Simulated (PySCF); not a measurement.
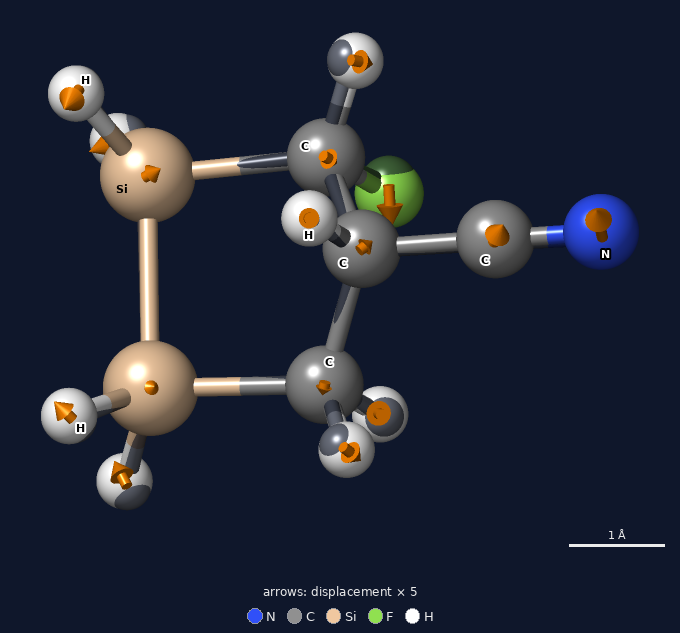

A relaxation of C4H8FNSi2. The starting structure is drawn faded, the final one solid; orange arrows show the displacements, 5 times their true length. The two geometries are superimposed by the best rigid fit.

Style: ball-and-stick. Shown at a tilt.

The start comes from GFN2-xTB. Its atoms were then displaced at random by about 0.01 Å.

Computed with PySCF 2.14.0, density-fitted response routines, PBE0-D3(BJ)/def2-SVP geometry optimisation, gas phase. 

> Atoms of which element are displaced furthest, and by how much?

Nitrogen: up to 0.14 Å, against 0.09 Å for hydrogen.

> What did the optimiser do to the structure, and how much energy did it gain?

Over 8 geometry steps the energy falls by 0.183 eV. The largest move after the best rigid fit is that of the N atom, 0.14 Å. Largest moves by element: N 0.14 Å, H 0.09 Å, F 0.09 Å, C 0.07 Å, Si 0.04 Å. Near-neighbour distances that change, for instance: C–C 1.489 → 1.543 Å, H–Si 1.451 → 1.489 Å, H–Si 1.465 → 1.496 Å, C–H 1.073 → 1.101 Å. Among the angles between lasting bonds that change: Si–Si–H 117.8° → 113.8°, C–Si–H 105.4° → 109.4°, C–Si–H 107.0° → 110.2°.

The PBE0-D3(BJ)/def2-SVP geometry optimisation behind this (16 atoms in its input) took 1.7 min (wall time) on one thread of Intel Xeon Platinum 8488C, with a peak memory of 0.77 GiB. The host was shared with other jobs, which can slow a run.
